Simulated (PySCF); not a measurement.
Consider C₅H₈B (SMILES [BH3-]C/C=C/C#C) (charge −1).

Input

```
{"job": {"kind": "uv", "xc": "PBE0", "basis": "def2-SVPD", "nstates": 5, "ntriplets": 2}, "charge": -1, "multiplicity": 1}
B     -2.288214    -0.167904     0.355254
C     -1.177430     0.427614    -0.770481
C      0.222297    -0.053628    -0.521841
C      1.270210     0.558849     0.147925
C      2.465263    -0.216600     0.457709
C      3.610951    -0.626970     0.433084
H     -1.979254     0.471893     1.532747
H     -3.273401     0.254659    -0.175204
H     -2.330815    -1.427959     0.560791
H     -1.301166     1.515949    -0.891284
H     -1.533845    -0.054630    -1.735660
H      0.598123    -1.102987    -0.809963
H      1.112613     1.492491     0.690361
H      4.417109    -1.248079     0.655953
```

Command:

```sh
OMP_NUM_THREADS=1 python probes_run.py task.json out
```

Geometry: GFN2-xTB, normal-mode sample at 600 K.

Level of theory: PBE0/def2-SVPD, SCF density, gas phase (PySCF).

What can the converged electron density and electron localisation function tell about the bonding?

C–C (1.22 Å): the density is about 2.6 e/Å³ at the midpoint; the ELF peaks at about 0.85 between the atoms; a short, multiple covalent bond.
C–H (1.04 Å): ρ is about 2.1 e/Å³ halfway; the ELF climbs to about 1 towards the hydrogen, as it does in any bond to H (an ordinary covalent bond to hydrogen).
C–C (1.39 Å): the density is about 2.1 e/Å³ at the midpoint; the ELF peaks at about 0.95 between the atoms, as expected for a covalent bond.

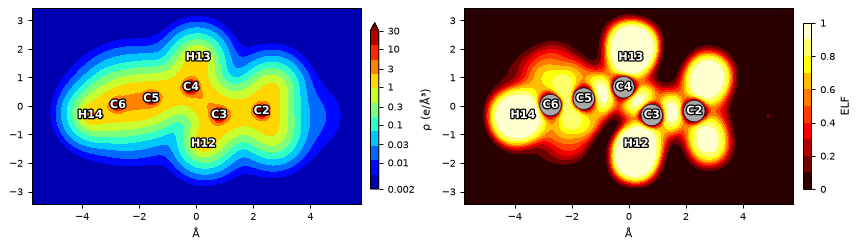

Computed electron density and electron localisation function on the plane of atoms C4, C3 and H12, in this order. Grey discs cover the atomic cores in the ELF map. 

Timing: the TDDFT PBE0/def2-SVPD run behind this (14 atoms in its input) needed 21 s (wall time) on one thread of Arm Neoverse V2, with a peak memory of 0.75 GiB. The host was shared, so the time is rough.
